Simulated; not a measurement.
**Nudged elastic band, with input and output: CH4BClSi**

CH4BClSi, SMILES CB=[SiH]Cl, computed with RKS PBE/def2-mTZVP.

One setting was made poor on purpose. It belongs to a series of runs on one base structure; here: band between the two ends. Figures and captions count atoms from 1; the log counts them from 0 in places.

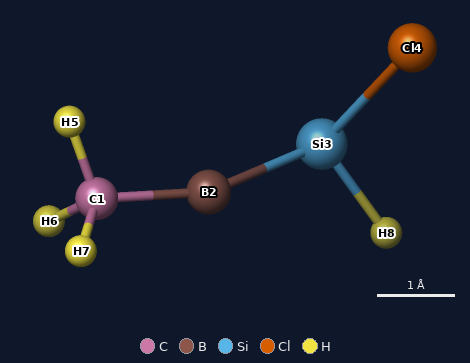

The starting structure (ball-and-stick view, seen at a tilt; atoms are numbered from 1 in the order of the input). Bond lengths as drawn: B–C 1.52 Å, B–Si 1.91 Å, Cl–Si 2.12 Å, C–H 1.10 to 1.11 Å and H–Si 1.50 Å.

### Input
```yaml
crystal:
  periodic: [false, false, false]
  atoms:
    - { symbol: C, position_ang: [-0.011293, 1.4618, -0.310188] }
    - { symbol: B, position_ang: [0.226506, -0.006649, 0.011088] }
    - { symbol: Si, position_ang: [-0.204787, -1.706765, 0.759553] }
    - { symbol: Cl, position_ang: [-0.659749, -3.048308, -0.817017] }
    - { symbol: H, position_ang: [-0.953885, 1.561007, -0.882453] }
    - { symbol: H, position_ang: [-0.168139, 2.045744, 0.61572] }
    - { symbol: H, position_ang: [0.793279, 1.939114, -0.89031] }
    - { symbol: H, position_ang: [0.97808, -2.245944, 1.513617] }
basis:
  gaussian: { orbitals: def2-mTZVP }
hamiltonian:
  xc: pbe
neb:
  order_check: false
  images: 3
  f_tol: 0.03
  max_iterations: 60
  climbing: false
  final_atoms:
    - { symbol: C, position_ang: [-0.05078807, 1.45336742, -0.34500209] }
    - { symbol: B, position_ang: [0.17558573, -0.03756499, -0.13811782] }
    - { symbol: Si, position_ang: [0.14456365, -1.67178446, 0.84404903] }
    - { symbol: Cl, position_ang: [-1.35200801, -2.93140917, 0.027531] }
    - { symbol: H, position_ang: [0.23184458, 1.82547326, -1.3416328] }
    - { symbol: H, position_ang: [-1.12001562, 1.68782437, -0.17897118] }
    - { symbol: H, position_ang: [0.49873499, 2.03943504, 0.41515626] }
    - { symbol: H, position_ang: [1.47209475, -2.36534247, 0.71699759] }
  initial_path:
    images:
      - { positions_ang: [[-0.011293, 1.4618, -0.310188], [0.226506, -0.006649, 0.011088], [-0.204787, -1.706765, 0.759553], [-0.659749, -3.048308, -0.817017], [-0.953885, 1.561007, -0.882453], [-0.168139, 2.045744, 0.61572], [0.793279, 1.939114, -0.89031], [0.97808, -2.245944, 1.513617]] }
      - { positions_ang: [[-0.03296593, 1.47962318, -0.30765363], [0.25680218, -0.01108259, -0.1167111], [0.01933805, -1.68646083, 0.64042131], [-0.95589616, -3.01076319, -0.41685393], [-0.63818138, 1.63630105, -1.1125635], [-0.54255553, 1.91639611, 0.45629466], [0.77903492, 2.05633243, -0.47272809], [1.11443585, -2.38034716, 1.32980429]] }
      - { positions_ang: [[-0.05463887, 1.49744635, -0.30511927], [0.28709836, -0.01551619, -0.24451019], [0.24346311, -1.66615667, 0.52128961], [-1.25204332, -2.97321837, -0.01669087], [-0.32247775, 1.7115951, -1.342674], [-0.91697205, 1.78704822, 0.29686932], [0.76479084, 2.17355087, -0.05514618], [1.25079169, -2.51475032, 1.14599158]] }
      - { positions_ang: [[-0.05271347, 1.47540689, -0.32506068], [0.23134205, -0.02654059, -0.19131401], [0.19401338, -1.66897056, 0.68266932], [-1.30202566, -2.95231377, 0.00542007], [-0.04531659, 1.76853418, -1.3421534], [-1.01849383, 1.7374363, 0.05894907], [0.63176292, 2.10649295, 0.18000504], [1.36144322, -2.4400464, 0.93149459]] }
      - { positions_ang: [[-0.05078807, 1.45336742, -0.34500209], [0.17558573, -0.03756499, -0.13811782], [0.14456365, -1.67178446, 0.84404903], [-1.35200801, -2.93140917, 0.027531], [0.23184458, 1.82547326, -1.3416328], [-1.12001562, 1.68782437, -0.17897118], [0.49873499, 2.03943504, 0.41515626], [1.47209475, -2.36534247, 0.71699759]] }
```

Machine: 2 threads of AMD EPYC (Zen 3), 24 GiB of memory available, shared host.

Run as:
```bash
dft run input.yaml --threads 2 --pin off --max-ram 3072MiB --backend cpu --events-out ev --progress --plain --runs-dir out
```

### What the program printed
```
Engine: dft, x86_64-unknown-linux-gnu
Functional definition: PBE
  parameter kappa = 0.804
  parameter beta = 0.06672455060314922
  exchange = pbe_x(kappa = kappa, mu = beta*pi^2/3)
  correlation = pbe_c(beta = beta)
977 factors; their error is unknown
mean field evaluation 1: about -22156.5632 eV, gradient 6.2e1 eV
mean field evaluation 2: about -22135.1887 eV, gradient 9.4e1 eV
mean field evaluation 4: about -22164.6889 eV, gradient 1.9e1 eV
mean field evaluation 8: about -22166.3754 eV, gradient 1.1e-1 eV
mean field evaluation 16: about -22166.3379 eV, gradient 3.5e-3 eV
mean field -22166.33789048 eV, -814.5978925918 hartree, gradient 4.0e-5 eV, S^2 0.000000; 1 other end points of the search recorded, 0 dependent functions left out
the calculation of the forces begins
reference -22166.33793370 eV, -814.5978941799 hartree; 23, 23 occupied and 71, 71 virtual orbitals, 977 factors
977 factors; their error is unknown
mean field evaluation 32: about -22166.3756 eV, gradient 1.1e-1 eV
mean field -22166.33788308 eV, -814.5978923196 hartree, gradient 3.7e-5 eV, S^2 0.000000; 1 other end points of the search recorded, 0 dependent functions left out
[... from here on the field's lines of each further geometry are left out, up to the last ...]
NEB iter   1: max|band force component| = 3.353e0 eV/Å  barrier→ = 0.7533 eV  barrier← = 0.7533 eV  Δτ_max = 0.1950 Å  (210 SCF iters)
NEB iter   2: max|band force component| = 8.311e-1 eV/Å  barrier→ = 0.1910 eV  barrier← = 0.1910 eV  Δτ_max = 0.1473 Å  (92 SCF iters)
NEB iter   3: max|band force component| = 3.601e-1 eV/Å  barrier→ = 0.0871 eV  barrier← = 0.0871 eV  Δτ_max = 0.1879 Å  (92 SCF iters)
NEB iter   4: max|band force component| = 2.016e-1 eV/Å  barrier→ = 0.0321 eV  barrier← = 0.0321 eV  Δτ_max = 0.0842 Å  (98 SCF iters)
NEB iter   5: max|band force component| = 1.761e-1 eV/Å  barrier→ = 0.0270 eV  barrier← = 0.0270 eV  Δτ_max = 0.0369 Å  (95 SCF iters)
NEB iter   6: max|band force component| = 7.681e-2 eV/Å  barrier→ = 0.0185 eV  barrier← = 0.0185 eV  Δτ_max = 0.0308 Å  (97 SCF iters)
the calculation of the forces begins
reference -22166.33309347 eV, -814.5977163048 hartree; 23, 23 occupied and 71, 71 virtual orbitals, 977 factors
977 factors; their error is unknown
mean field evaluation 320: about -22166.3570 eV, gradient 9.5e-1 eV
mean field -22166.32127064 eV, -814.5972818237 hartree, gradient 9.9e-6 eV, S^2 0.000000; 2 other end points of the search recorded, 0 dependent functions left out
the calculation of the forces begins
reference -22166.32131376 eV, -814.5972834085 hartree; 23, 23 occupied and 71, 71 virtual orbitals, 977 factors
NEB iter   7: max|band force component| = 2.836e-2 eV/Å  barrier→ = 0.0166 eV  barrier← = 0.0166 eV  Δτ_max = 0.0000 Å  (294 SCF iters)
```

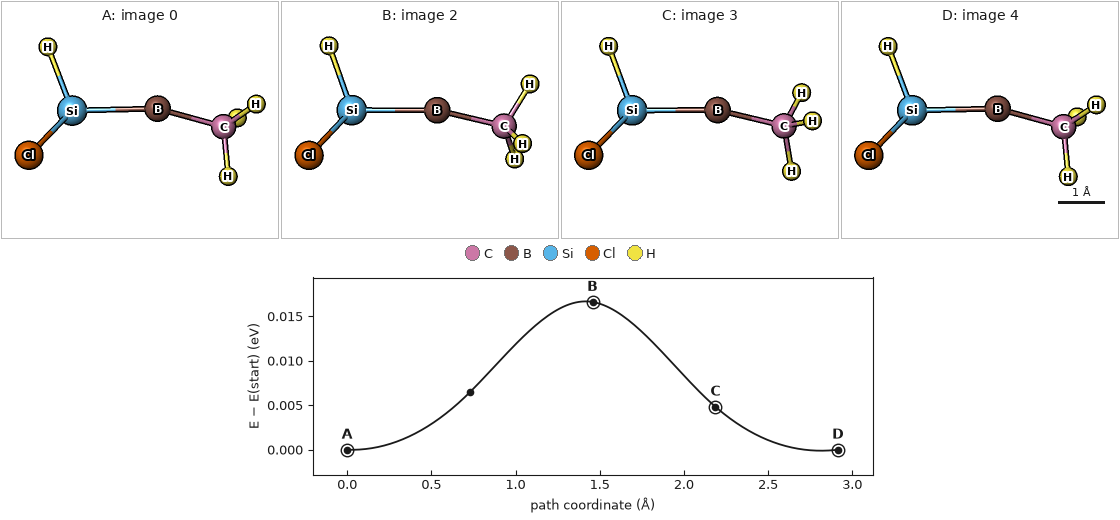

Images of the last band (counted from 0; ball-and-stick, seen at a tilt) above the energy along the path; the line is a cubic interpolation that uses the forces. The highest image is number 2, 0.017 eV above the start and 0.017 eV above the end; start and end have the same energy. The path is 2.92 Å long. The band converged in 7 iterations.

```
Total energy: -22166.32131376 eV, -814.5972834085 hartree
Atom 0 at    -0.075386     1.462177    -0.290701 Å, force     0.013167     0.003232    -0.012584 eV/Å
Atom 1 at     0.141649    -0.017979    -0.010081 Å, force     0.009076     0.017076    -0.012318 eV/Å
Atom 2 at    -0.008197    -1.707298     0.853453 Å, force    -0.010076    -0.012900     0.028437 eV/Å
Atom 3 at    -1.112867    -3.007462    -0.403739 Å, force    -0.005685    -0.011242    -0.005955 eV/Å
Atom 4 at    -0.446498     1.586997    -1.325124 Å, force     0.000475     0.008327     0.002950 eV/Å
Atom 5 at    -0.760496     1.989372     0.390894 Å, force    -0.007846    -0.005867     0.004846 eV/Å
Atom 6 at     0.900185     1.983479    -0.273831 Å, force    -0.005134     0.006162    -0.001282 eV/Å
Atom 7 at     1.361623    -2.289288     1.059137 Å, force     0.006023    -0.004789    -0.004094 eV/Å
Dipole moment:     0.174987     0.787080    -0.013389 e Å
this run last wrote the band of iteration 7 to [file]
```

### The last band as extended XYZ (Å, eV, eV/Å)
```
8
Properties=species:S:1:pos:R:3:forces:R:3 image=0 energy=-22166.33789
C    -0.0113    1.4618   -0.3102   -0.0030   0.0040   0.0009
B     0.2265   -0.0066    0.0111   -0.0010  -0.0026  -0.0004
Si   -0.2048   -1.7068    0.7596   -0.0025   0.0038  -0.0013
Cl   -0.6597   -3.0483   -0.8170    0.0006  -0.0005   0.0001
H    -0.9539    1.5610   -0.8825    0.0043  -0.0005   0.0026
H    -0.1681    2.0457    0.6157    0.0008  -0.0030  -0.0038
H     0.7933    1.9391   -0.8903   -0.0014  -0.0004   0.0010
H     0.9781   -2.2459    1.5136    0.0023  -0.0009   0.0009
8
Properties=species:S:1:pos:R:3:forces:R:3 image=1 energy=-22166.33142
C    -0.0247    1.4693   -0.2762    0.0053   0.0022  -0.0130
B     0.2091   -0.0030    0.0267    0.0039  -0.0045   0.0082
Si   -0.1114   -1.7083    0.8163   -0.0012   0.0029  -0.0021
Cl   -0.9202   -3.0088   -0.6489    0.0047   0.0023  -0.0061
H    -0.7272    1.4961   -1.1352   -0.0113  -0.0029   0.0031
H    -0.5004    2.0441    0.5342    0.0016  -0.0001   0.0118
H     0.8831    1.9955   -0.6119    0.0020   0.0043  -0.0095
H     1.1915   -2.2848    1.2950   -0.0051  -0.0043   0.0076
8
Properties=species:S:1:pos:R:3:forces:R:3 image=2 energy=-22166.32127
C    -0.0754    1.4622   -0.2907    0.0132   0.0032  -0.0126
B     0.1416   -0.0180   -0.0101    0.0091   0.0171  -0.0123
Si   -0.0082   -1.7073    0.8535   -0.0101  -0.0129   0.0284
Cl   -1.1129   -3.0075   -0.4037   -0.0057  -0.0112  -0.0060
H    -0.4465    1.5870   -1.3251    0.0005   0.0083   0.0029
H    -0.7605    1.9894    0.3909   -0.0078  -0.0059   0.0048
H     0.9002    1.9835   -0.2738   -0.0051   0.0062  -0.0013
H     1.3616   -2.2893    1.0591    0.0060  -0.0048  -0.0041
8
Properties=species:S:1:pos:R:3:forces:R:3 image=3 energy=-22166.33305
C    -0.0896    1.4525   -0.3375    0.0106   0.0025   0.0043
B     0.1286   -0.0340   -0.0985   -0.0065  -0.0019  -0.0073
Si    0.0676   -1.6826    0.8547   -0.0125  -0.0053   0.0023
Cl   -1.2332   -3.0033   -0.1737   -0.0003   0.0005   0.0097
H    -0.0966    1.7271   -1.4043    0.0085   0.0049  -0.0085
H    -0.9890    1.8639    0.1489   -0.0102  -0.0030  -0.0003
H     0.7772    1.9795    0.1120   -0.0015   0.0019   0.0068
H     1.4350   -2.3031    0.8985    0.0117   0.0004  -0.0070
8
Properties=species:S:1:pos:R:3:forces:R:3 image=4 energy=-22166.33788
C    -0.0508    1.4534   -0.3450   -0.0048  -0.0027   0.0057
B     0.1756   -0.0376   -0.1381   -0.0033   0.0050   0.0008
Si    0.1446   -1.6718    0.8440   -0.0016   0.0014  -0.0004
Cl   -1.3520   -2.9314    0.0275    0.0074   0.0022   0.0014
H     0.2318    1.8255   -1.3416   -0.0001  -0.0001   0.0018
H    -1.1200    1.6878   -0.1790    0.0088  -0.0008  -0.0022
H     0.4987    2.0394    0.4152   -0.0024  -0.0020  -0.0051
H     1.4721   -2.3653    0.7170   -0.0041  -0.0031  -0.0019
```

### Results in brief

```tsv
quantity	value
outcome	converged
highest image above the start	0.017 eV
highest image above the end	0.017 eV
wall time	30 s (CPU time 57 s)
peak memory	0.19 GiB
```

### Notes

A deliberately poor setting: few images. Whether the highest image is a saddle point, and of what order, was not checked.
